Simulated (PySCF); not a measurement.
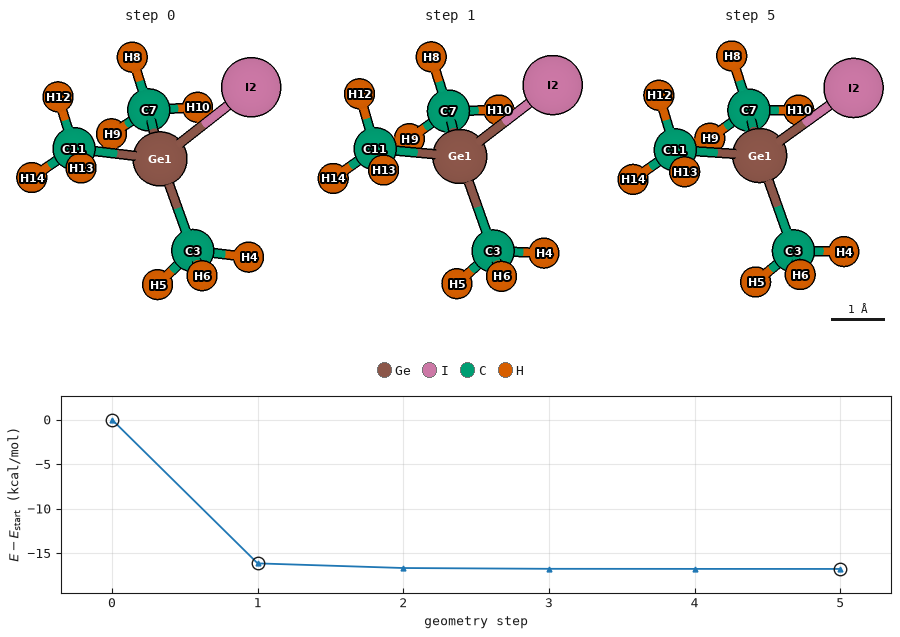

Frames of a relaxation of C3H9GeI, marked on the history of the run. Style: ball-and-stick. Shown from a free direction.

The start comes from GFN2-xTB. Its atoms were then displaced at random by about 0.03 Å.

Computed with PBE0-D3(BJ)/def2-SVP geometry optimisation, gas phase (PySCF 2.14.0, density-fitted response routines). 

Question: Describe the path.

Answer: H4 moves most after the best rigid fit: 0.14 Å. By element the largest moves are H 0.14 Å, Ge 0.09 Å, C 0.06 Å, I 0.05 Å. Some distances before and after: Ge1–C7 2.065 → 1.947 Å, C11–H13 1.009 → 1.099 Å, C3–H4 1.188 → 1.099 Å, C7–H9 1.032 → 1.101 Å. Among the angles between lasting bonds that change: H4–C3–H6 100.5° → 108.7°, Ge1–C3–H4 117.3° → 110.3°, Ge1–C3–H5 114.9° → 109.6°. The energy falls by 16.8 kcal/mol in 5 geometry steps. From step 0 to 1: H4 moves most (0.12 Å), energy −16.1 kcal/mol. From step 1 to 5: I2 moves most (0.06 Å), energy −0.63 kcal/mol.

```csv
step,"E − E(0), kcal/mol"
0,0.00
1,-16.14
2,-16.66
3,-16.75
4,-16.76
5,-16.76
```

Timing: the PBE0-D3(BJ)/def2-SVP geometry optimisation behind this (14 atoms in its input) took 3.9 min of wall time on one thread of Intel Xeon at 2.5 GHz, with a peak memory of 0.56 GiB. The host was shared with other jobs.
